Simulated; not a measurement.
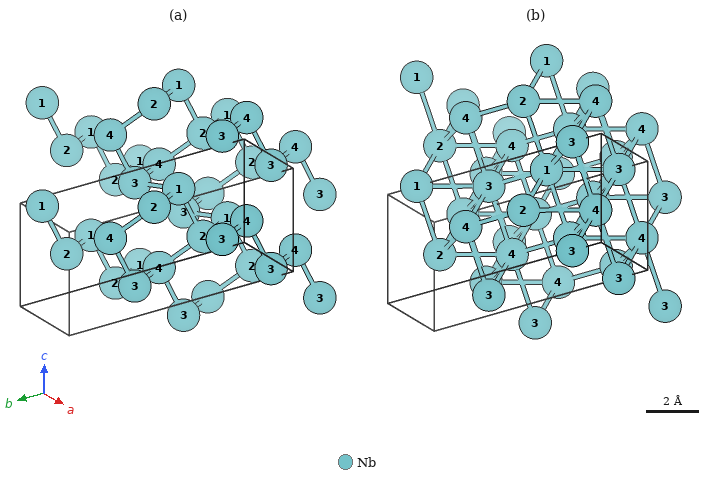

The structure of crystalline Nb (built on the black phosphorus_64 type) (coarse preliminary run) before (left) and after (right) a relaxation, at one scale.

A ball-and-stick model of the conventional cell (2 times the calculation's cell), repeated 2 × 1 × 2 with one cell outlined, seen from a free direction. Lengths and directions refer to the drawn axes.

Case: black phosphorus type (Cmce, No. 64).

These are results of DFT PBEsol, scalar-relativistic, plane waves, PAW, not measurements. (plane-wave cutoff 420 eV; k-point mesh 6 × 6 × 4; occupations gaussian; smearing width 0.1 eV; no spin polarisation; cell and atoms relaxed; force threshold 0.04 eV/Å; at most 70 steps)

Summarise the run.

Answer. After 6 accepted moves (7 points after the start) the energy has fallen by 2558 meV per atom. Largest force component: 5.9 eV/Å at the start, 0.016 eV/Å at the end. The pressure goes from 36.55 to −0.02 GPa. At 1 point the geometry stayed and the basis and grid were re-selected for the new cell (energy shift of 0.1 meV per atom at most each time). The largest moves relative to the cell, 0.56 Å, are those of Nb1, Nb2, Nb3 and Nb4. Nb1 goes along [0 −1 2]. The drawn cell changes as follows: a 3.314 → 3.149 Å (−5.0 %), b 10.512 → 10.020 Å (−4.7 %), c 4.385 → 4.622 Å (+5.4 %); the volume changes by −4.5 %. Among the contacts that change: Nb1–Nb3 3.685 → 2.790 Å, Nb1–Nb2 2.171 → 2.797 Å, Nb1–Nb2 (another image) 3.411 → 2.797 Å, Nb1–Nb4 3.875 → 3.262 Å. New bonds form: Nb1–Nb2 (3.41 → 2.80 Å), Nb1–Nb3 (3.69 → 2.79 Å), Nb2–Nb4 (3.69 → 2.79 Å), Nb3–Nb4 (3.41 → 2.80 Å). Bond angles that change, for instance: Nb2–Nb1–Nb2 99.5° → 68.5°, Nb2–Nb1–Nb3 103.4° → 90.0°. The space group (tolerance 0.01 Å) goes from Cmce (No. 64) to Fmmm (No. 69).

Cost: the PBEsol cell relaxation behind this (4 atoms in its input) took 22 s of wall time on one thread (processor not recorded). The program was a development build.
